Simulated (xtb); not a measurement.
Run report: CH$_{4}$ClFOSi, frequency calculation

- system: CH$_{4}$ClFOSi
- method: GFN2-xTB (xtb 6.7.1)

The geometry was optimised with GFN2-xTB.

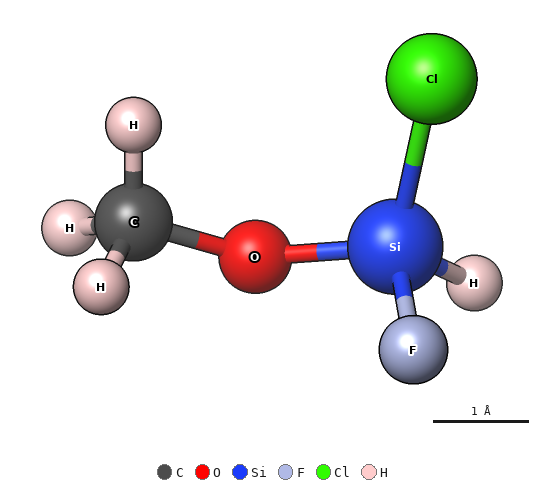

*The structure (ball-and-stick view, seen at a tilt).*

Bond lengths as drawn: Cl–Si 2.00 Å, C–H 1.09 Å, C–O 1.41 Å, F–Si 1.61 Å, H–Si 1.44 Å and O–Si 1.60 Å.

## Input (mol.coord)
```
$coord
     -2.671789281302     -0.310122954312      0.085188853698  c
     -0.237973210874     -1.091940446593     -0.633341710668  o
      2.548390165364      0.016440617284     -0.234269347670  si
      3.447673033551     -0.403418733085      2.641062334516  f
      2.795736417816      3.738728651266     -0.811920829445  cl
     -4.026685118136     -1.439668950785     -0.978160036629  h
     -2.952980528646     -0.618582949635      2.104965930221  h
     -2.955191508212      1.688338011524     -0.340679825748  h
      4.052857824962     -1.579792142926     -1.832845368275  h
$end
```

## File input.inp
```
$chrg 0
$spin 0
$hess
   sccacc=0.05
$end
```

Run as:
```bash
xtb --hess -I input.inp -- mol.coord > out.txt 2> xtb.err
```

## Output
```
* xtb version 6.7.1
   ID    Z sym.   atoms
    1    6 c      1
    2    8 o      2
    3   14 si     3
    4    9 f      4
    5   17 cl     5
    6    1 h      6-9

           -------------------------------------------------
          |                Calculation Setup                |
           -------------------------------------------------

          program call               : xtb --hess -I input.inp -- mol.coord
          coordinate file            : mol.coord
          omp threads                :                     1

           -------------------------------------------------
          |                 G F N 2 - x T B                 |
           -------------------------------------------------

      * Hamiltonian:
        H0-scaling (s, p, d)           1.850000    2.230000    2.230000
        zeta-weighting                 0.500000
      * Dispersion:
        s8                             2.700000
        a1                             0.520000
        a2                             5.000000
        s9                             5.000000
      * Repulsion:
        kExp                           1.500000    1.000000
        rExp                           1.000000
      * Coulomb:
        alpha                          2.000000
        third order                    shell-resolved
        anisotropic                    true
        a3                             3.000000
        a5                             4.000000
        cn-shift                       1.200000
        cn-exp                         4.000000
        max-rad                        5.000000

          ...................................................
          :                      SETUP                      :
          :.................................................:
          :  # basis functions                  36          :
          :  # atomic orbitals                  34          :
          :  # shells                           16          :
          :  # electrons                        32          :
          :  max. iterations                   250          :
          :  Hamiltonian                  GFN2-xTB          :
          :  restarted?                      false          :
          :  GBSA solvation                  false          :
          :  PC potential                    false          :
          :  electronic temp.          300.0000000     K    :
          :  accuracy                    1.0000000          :
          :  -> integral cutoff          0.2500000E+02      :
          :  -> integral neglect         0.1000000E-07      :
          :  -> SCF convergence          0.1000000E-05 Eh   :
          :  -> wf. convergence          0.1000000E-03 e    :
          :  Broyden damping             0.4000000          :
          :  net charge                          0          :
          :  unpaired electrons                  0          :
          ...................................................

 iter      E             dE          RMSdq      gap      omega  full diag
   1    -19.4354029 -0.194354E+02  0.712E+00    8.59       0.0  T
   2    -19.5087930 -0.733901E-01  0.392E+00    7.08       1.0  T
   3    -19.5110407 -0.224770E-02  0.189E+00    7.53       1.0  T
   4    -19.5135771 -0.253639E-02  0.904E-01    7.02       1.0  T
   5    -19.5150820 -0.150489E-02  0.443E-01    7.39       1.0  T
   6    -19.5159787 -0.896688E-03  0.128E-01    7.28       1.0  T
   7    -19.5159952 -0.165516E-04  0.649E-02    7.26       1.0  T
   8    -19.5160038 -0.854367E-05  0.349E-02    7.25       1.0  T
   9    -19.5160060 -0.218642E-05  0.191E-02    7.25       1.7  T
  10    -19.5160056  0.313332E-06  0.209E-02    7.24       1.6  T
  11    -19.5160078 -0.210163E-05  0.411E-03    7.25       8.1  T
  12    -19.5160078 -0.609567E-07  0.131E-03    7.25      25.4  T
  13    -19.5160078 -0.324457E-08  0.882E-04    7.25      37.8  T
  14    -19.5160078 -0.224961E-08  0.423E-04    7.25      78.9  T

   *** convergence criteria satisfied after 14 iterations ***

         #    Occupation            Energy/Eh            Energy/eV
      -------------------------------------------------------------
         1        2.0000           -1.0606592             -28.8620
       ...           ...                  ...                  ...
        10        2.0000           -0.5203642             -14.1598
        11        2.0000           -0.5053561             -13.7514
        12        2.0000           -0.4697020             -12.7812
        13        2.0000           -0.4550735             -12.3832
        14        2.0000           -0.4529372             -12.3250
        15        2.0000           -0.4430088             -12.0549
        16        2.0000           -0.4410143             -12.0006 (HOMO)
        17                         -0.1746815              -4.7533 (LUMO)
        18                         -0.1638318              -4.4581
        19                         -0.1289641              -3.5093
        20                         -0.0209637              -0.5705
        21                         -0.0133758              -0.3640
       ...                                ...                  ...
        34                          0.9051123              24.6294
      -------------------------------------------------------------
                  HL-Gap            0.2663329 Eh            7.2473 eV
             Fermi-level           -0.3078479 Eh           -8.3770 eV

 SCC (total)                   0 d,  0 h,  0 min,  0.017 sec
 SCC setup                      ...        0 min,  0.000 sec (  0.781%)
 Dispersion                     ...        0 min,  0.000 sec (  0.448%)
 classical contributions        ...        0 min,  0.000 sec (  0.148%)
 integral evaluation            ...        0 min,  0.002 sec ( 12.183%)
 iterations                     ...        0 min,  0.010 sec ( 59.062%)
 molecular gradient             ...        0 min,  0.005 sec ( 26.028%)
 printout                       ...        0 min,  0.000 sec (  1.177%)

         :::::::::::::::::::::::::::::::::::::::::::::::::::::
         ::                     SUMMARY                     ::
         :::::::::::::::::::::::::::::::::::::::::::::::::::::
         :: total energy             -19.410514112581 Eh    ::
         :: gradient norm              0.000047656764 Eh/a0 ::
         :: HOMO-LUMO gap              7.247286141044 eV    ::
         ::.................................................::
         :: SCC energy               -19.516003032637 Eh    ::
         :: -> isotropic ES            0.049560737968 Eh    ::
         :: -> anisotropic ES          0.000580271823 Eh    ::
         :: -> anisotropic XC         -0.000227278096 Eh    ::
         :: -> dispersion             -0.005461764898 Eh    ::
         :: repulsion energy           0.105488920055 Eh    ::
         :: add. restraining           0.000000000000 Eh    ::
         :: total charge              -0.000000000000 e     ::
         :::::::::::::::::::::::::::::::::::::::::::::::::::::

           -------------------------------------------------
          |                Numerical Hessian                |
           -------------------------------------------------
step length          :   0.00500
SCC accuracy         :   0.05000
Hessian scale factor :   1.00000
frozen atoms in %    :   0.00000    0
RMS gradient         :   0.00005
estimated CPU  time      0.01 min

writing file <hessian>.

 projected vibrational frequencies (cm⁻¹)
eigval :       -0.00    -0.00    -0.00    -0.00     0.00     0.00
eigval :       48.00    91.62   125.06   197.18   237.14   343.35
eigval :      509.18   621.48   669.43   761.92   840.01  1123.98
eigval :     1133.13  1179.82  1409.91  1471.44  1474.10  2493.63
eigval :     2968.96  2977.19  3000.49
           -------------------------------------------------
          |                Property Printout                |
           -------------------------------------------------

    * Orbital Energies and Occupations

         #    Occupation            Energy/Eh            Energy/eV
      -------------------------------------------------------------
         1        2.0000           -1.0606596             -28.8620
       ...           ...                  ...                  ...
         4        2.0000           -0.6800045             -18.5039
         5        2.0000           -0.6130063             -16.6807
         6        2.0000           -0.5574158             -15.1681
         7        2.0000           -0.5554291             -15.1140
         8        2.0000           -0.5527950             -15.0423
         9        2.0000           -0.5225064             -14.2181
        10        2.0000           -0.5203645             -14.1598
        11        2.0000           -0.5053567             -13.7515
        12        2.0000           -0.4697028             -12.7813
        13        2.0000           -0.4550745             -12.3832
        14        2.0000           -0.4529382             -12.3251
        15        2.0000           -0.4430095             -12.0549
        16        2.0000           -0.4410151             -12.0006 (HOMO)
        17                         -0.1746814              -4.7533 (LUMO)
        18                         -0.1638323              -4.4581
        19                         -0.1289648              -3.5093
        20                         -0.0209649              -0.5705
        21                         -0.0133772              -0.3640
        22                          0.0114797               0.3124
        23                          0.0143471               0.3904
        24                          0.0193355               0.5261
        25                          0.0440996               1.2000
        26                          0.0514206               1.3992
        27                          0.0969508               2.6382
       ...                                ...                  ...
        34                          0.9051119              24.6293
      -------------------------------------------------------------
                  HL-Gap            0.2663337 Eh            7.2473 eV
             Fermi-level           -0.3078482 Eh           -8.3770 eV

     #   Z          covCN         q      C6AA      α(0)
     1   6 c        3.662     0.036    20.242     6.455
     2   8 o        1.621    -0.335    19.641     5.982
     3  14 si       3.243     0.614   127.187    23.369
     4   9 f        0.705    -0.257    11.848     4.064
     5  17 cl       0.805    -0.198   105.271    15.696
     6   1 h        0.925     0.063     2.166     2.301
     7   1 h        0.924     0.054     2.267     2.355
     8   1 h        0.924     0.049     2.331     2.388
     9   1 h        0.925    -0.027     3.567     2.953

 Mol. C6AA /au·bohr⁶  :       1578.776717
 Mol. C8AA /au·bohr⁸  :      56942.340861
 Mol. α(0) /au        :         65.562399

Wiberg/Mayer (AO) data.
largest (>0.10) Wiberg bond orders for each atom

 ---------------------------------------------------------------------------
     #   Z sym  total        # sym  WBO       # sym  WBO       # sym  WBO
 ---------------------------------------------------------------------------
     1   6 c    3.930 --     8 h    0.983     7 h    0.981     6 h    0.981
                             2 o    0.970
     2   8 o    2.325 --     3 si   1.202     1 c    0.970
     3  14 si   4.295 --     2 o    1.202     5 cl   1.124     4 f    1.077
                             9 h    0.869
     4   9 f    1.203 --     3 si   1.077
     5  17 cl   1.268 --     3 si   1.124
     6   1 h    0.996 --     1 c    0.981
     7   1 h    0.997 --     1 c    0.981
     8   1 h    0.998 --     1 c    0.983
     9   1 h    0.999 --     3 si   0.869
 ---------------------------------------------------------------------------

Topologies differ in total number of bonds
Writing topology from bond orders to xtbtopo.mol

molecular dipole:
                 x           y           z       tot (Debye)
 q only:       -0.556      -0.271      -0.361
   full:       -0.650      -0.243      -0.294       1.916
molecular quadrupole (traceless):
Molecule has no symmetry elements
It seems to be the C1 point group
                xx          xy          yy          xz          yz          zz
 q only:        3.499      -2.031      -2.631      -3.231       0.828      -0.868
  q+dip:        2.433      -1.947      -2.385      -3.292       1.554      -0.048
   full:        3.822      -1.985      -3.027      -3.484       1.117      -0.795

           -------------------------------------------------
          |               Frequency Printout                |
           -------------------------------------------------
 projected vibrational frequencies (cm⁻¹)
eigval :       -0.00    -0.00    -0.00    -0.00     0.00     0.00
eigval :       48.00    91.62   125.06   197.18   237.14   343.35
eigval :      509.18   621.48   669.43   761.92   840.01  1123.98
eigval :     1133.13  1179.82  1409.91  1471.44  1474.10  2493.63
eigval :     2968.96  2977.19  3000.49
 reduced masses (amu)
   1: 17.64   2: 22.79   3: 20.05   4: 29.23   5: 24.57   6: 21.97   7: 15.46   8:  1.70
   9: 16.25  10: 23.43  11: 18.62  12: 20.68  13: 28.61  14:  3.79  15:  2.41  16: 19.37
  17: 21.42  18:  3.64  19:  4.95  20: 14.54  21:  2.49  22:  1.56  23:  1.58  24:  1.86
  25:  1.93  26:  1.56  27:  1.64
 IR intensities (km·mol⁻¹)
   1:  0.22   2:  0.20   3:  0.49   4:  0.25   5:  0.04   6:  0.23   7:  2.65   8:  0.55
   9: 13.59  10:  9.02  11: 28.50  12: 52.04  13: 29.12  14:263.15  15: 49.49  16:195.15
  17:209.19  18:  1.35  19: 22.02  20:239.06  21:  6.66  22:  5.29  23:  4.93  24:156.00
  25: 23.55  26: 21.39  27: 19.17
 Raman intensities (Ä⁴*amu⁻¹)
   1:  0.00   2:  0.00   3:  0.00   4:  0.00   5:  0.00   6:  0.00   7:  0.00   8:  0.00
   9:  0.00  10:  0.00  11:  0.00  12:  0.00  13:  0.00  14:  0.00  15:  0.00  16:  0.00
  17:  0.00  18:  0.00  19:  0.00  20:  0.00  21:  0.00  22:  0.00  23:  0.00  24:  0.00
  25:  0.00  26:  0.00  27:  0.00
 output can be read by thermo (or use thermo option).
 writing <g98.out> molden fake output.
 recommended (thermochemical) frequency scaling factor: 1.0
           -------------------------------------------------
          |             Thermodynamic Functions             |
           -------------------------------------------------

c1  symmetry found (for desy threshold:  0.10E+00) used in thermo

          ...................................................
          :                      SETUP                      :
          :.................................................:
          :  # frequencies                          21      :
          :  # imaginary freq.                       0      :
          :  linear?                             false      :
          :  only rotor calc.                    false      :
          :  symmetry                               c1      :
          :  rotational number                       1      :
          :  scaling factor                  1.0000000      :
          :  rotor cutoff                   50.0000000 cm⁻¹ :
          :  imag. cutoff                  -20.0000000 cm⁻¹ :
          :.................................................:

    mode    ω/cm⁻¹     T·S(HO)/kcal·mol⁻¹    T·S(FR)/kcal·mol⁻¹   T·S(vib)
   ------------------------------------------------------------------------
       1     48.00    -1.46043 ( 45.92%)    -1.06816 ( 54.08%)    -1.24828
       2     91.62    -1.08083 ( 91.85%)    -0.87687 (  8.15%)    -1.06422
       3    125.06    -0.90063 ( 97.51%)    -0.78478 (  2.49%)    -0.89774
       4    197.18    -0.64379 ( 99.59%)    -0.64996 (  0.41%)    -0.64381
       5    237.14    -0.54390 ( 99.80%)    -0.59531 (  0.20%)    -0.54400
   ------------------------------------------------------------------------

   temp. (K)  partition function   enthalpy   heat capacity  entropy
                                   cal/mol     cal/K/mol   cal/K/mol   J/K/mol
 298.15  VIB   112.                 2790.274     15.847     17.960
         ROT  0.208E+06              888.752      2.981     27.312
         INT  0.233E+08             3679.026     18.828     45.273
         TR   0.119E+28             1481.254      4.968     40.105
         TOT                        5160.2801    23.7963    85.3780   357.2217

       T/K    H(0)-H(T)+PV         H(T)/Eh          T*S/Eh         G(T)/Eh
   ------------------------------------------------------------------------
    298.15    0.822343E-02    0.621637E-01    0.405659E-01    0.215978E-01
   ------------------------------------------------------------------------

         :::::::::::::::::::::::::::::::::::::::::::::::::::::
         ::                  THERMODYNAMIC                  ::
         :::::::::::::::::::::::::::::::::::::::::::::::::::::
         :: total free energy         -19.388916297516 Eh   ::
         ::.................................................::
         :: total energy              -19.410514112731 Eh   ::
         :: zero point energy           0.053940243838 Eh   ::
         :: G(RRHO) w/o ZPVE           -0.032342428623 Eh   ::
         :: G(RRHO) contrib.            0.021597815215 Eh   ::
         :::::::::::::::::::::::::::::::::::::::::::::::::::::

           -------------------------------------------------
          | TOTAL ENERGY              -19.410514112731 Eh   |
          | TOTAL ENTHALPY            -19.348350439179 Eh   |
          | TOTAL FREE ENERGY         -19.388916297516 Eh   |
          | GRADIENT NORM               0.000048483015 Eh/α |
          | HOMO-LUMO GAP               7.247307801875 eV   |
           -------------------------------------------------

------------------------------------------------------------------------
------------------------------------------------------------------------
 total:
 *  cpu-time:     0 d,  0 h,  0 min,  0.839 sec
 * ratio c/w:     0.975 speedup
 SCF:
 *  cpu-time:     0 d,  0 h,  0 min,  0.017 sec
 * ratio c/w:     0.974 speedup
 analytical hessian:
 *  cpu-time:     0 d,  0 h,  0 min,  0.792 sec
 * ratio c/w:     0.979 speedup
```

## Standard error
```
normal termination of xtb
```

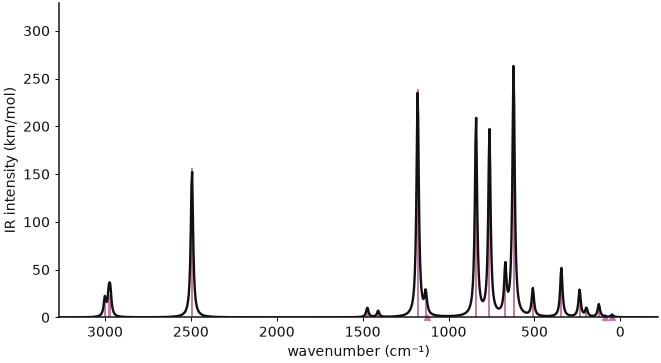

*Harmonic infrared spectrum, unscaled: sticks (degenerate modes added up, dark ones marked on the axis) with a Lorentzian envelope of 16 cm⁻¹ full width, scaled to the tallest stick.*

21 modes from 48 to 3000 cm⁻¹, none imaginary. The strongest line is at 621 cm⁻¹ (263 km/mol).

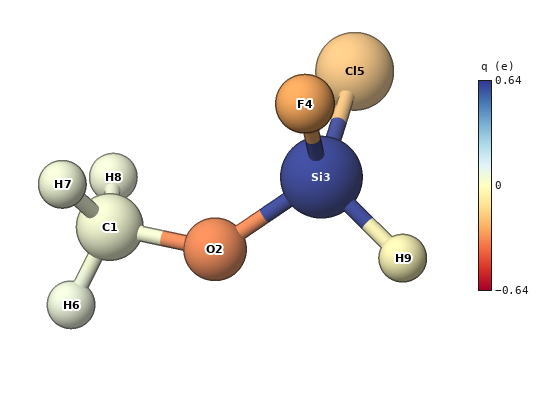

*Mulliken charges, as the colour of each atom (ball-and-stick view, seen at a tilt; atoms are numbered from 1 in the order of the input).*

By element: C +0.04, O −0.33, Si +0.61, F −0.26, Cl −0.20 and H −0.03 to +0.06 e.

## Key numbers

```json
{"quantity": "outcome", "value": "converged"}
{"quantity": "electrons treated", "value": "32"}
{"quantity": "total energy", "value": "−19.410514 hartree"}
{"quantity": "dispersion energy", "value": "−0.005462 hartree"}
{"quantity": "basis functions", "value": "36"}
{"quantity": "HOMO", "value": "−12.00 eV"}
{"quantity": "LUMO", "value": "−4.75 eV"}
{"quantity": "zero-point energy", "value": "0.053940 hartree"}
{"quantity": "dipole moment", "value": "1.92 D"}
{"quantity": "wavenumbers, lowest and highest", "value": "48 and 3000 cm⁻¹"}
{"quantity": "hardware", "value": "1 thread of Intel Xeon @ 2.50GHz (Skylake/Cascade Lake), 189 GiB of memory available, shared host"}
{"quantity": "wall time", "value": "0.91 s"}
{"quantity": "peak memory", "value": "0.071 GiB"}
```

## Remarks

Settings chosen away from the usual ones: method = gfn2-xtb; task = frequencies; x = {"hess_scc_accuracy": 0.05}; geo = {"prev": "A"}.
